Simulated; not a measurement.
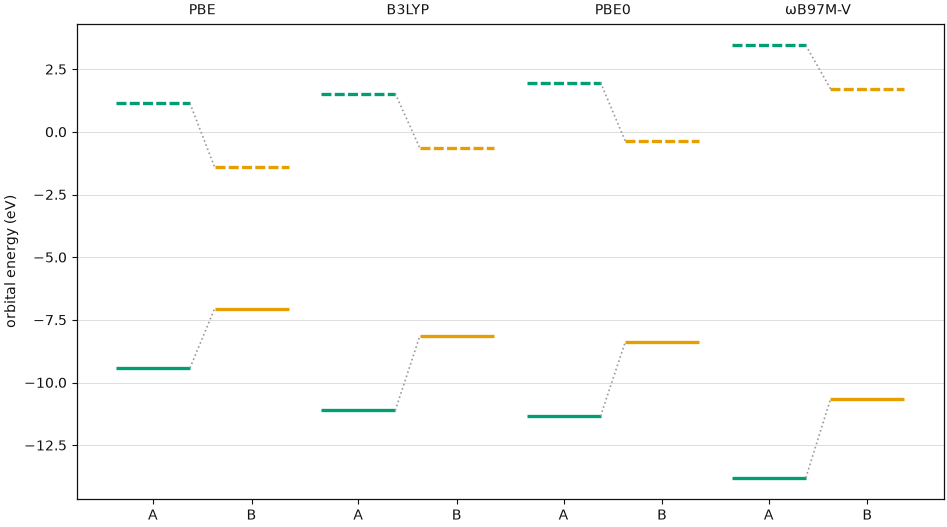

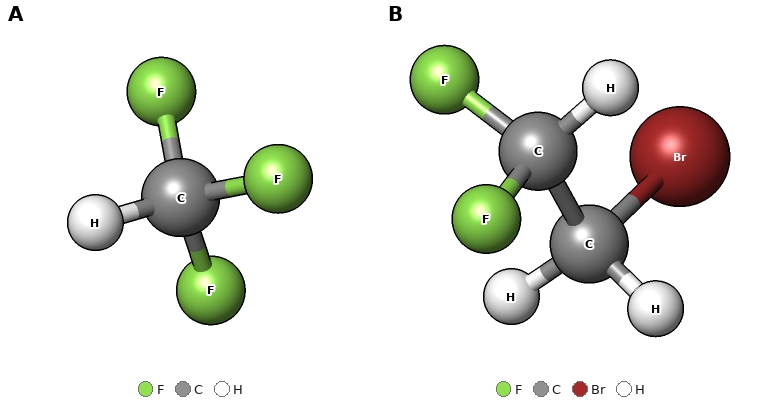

One change: A, CHF₃ (SMILES FC(F)F), becomes B, C₂H₃BrF₂ (SMILES FC(F)CBr). F on C is replaced by CH₂Br (bound through C). HOMO (solid) and LUMO (dashed) computed in def2-TZVPP at PBE0-D4/def2-TZVP geometries, both minima by their frequencies, gas phase. Empty levels above zero depend strongly on the basis.

> What does the change do to HOMO and LUMO?

PBE: the HOMO rises by 2.37 eV, the LUMO falls by 2.54 eV, and the separation goes from 10.56 to 5.65 eV. B3LYP: the HOMO rises by 2.98 eV, the LUMO falls by 2.18 eV, and the separation goes from 12.64 to 7.48 eV. PBE0: the HOMO rises by 2.95 eV, the LUMO falls by 2.33 eV, and the separation goes from 13.31 to 8.03 eV. ωB97M-V: the HOMO rises by 3.13 eV, the LUMO falls by 1.73 eV, and the separation goes from 17.25 to 12.39 eV.

> Do the functionals agree on the effect?

They agree on the direction for both levels; the HOMO shift lies between 2.37 and 3.13 eV and the LUMO shift between −2.54 and −1.73 eV, while the separations themselves differ by up to 6.7 eV between functionals.

Note: one conformer of each flexible molecule.
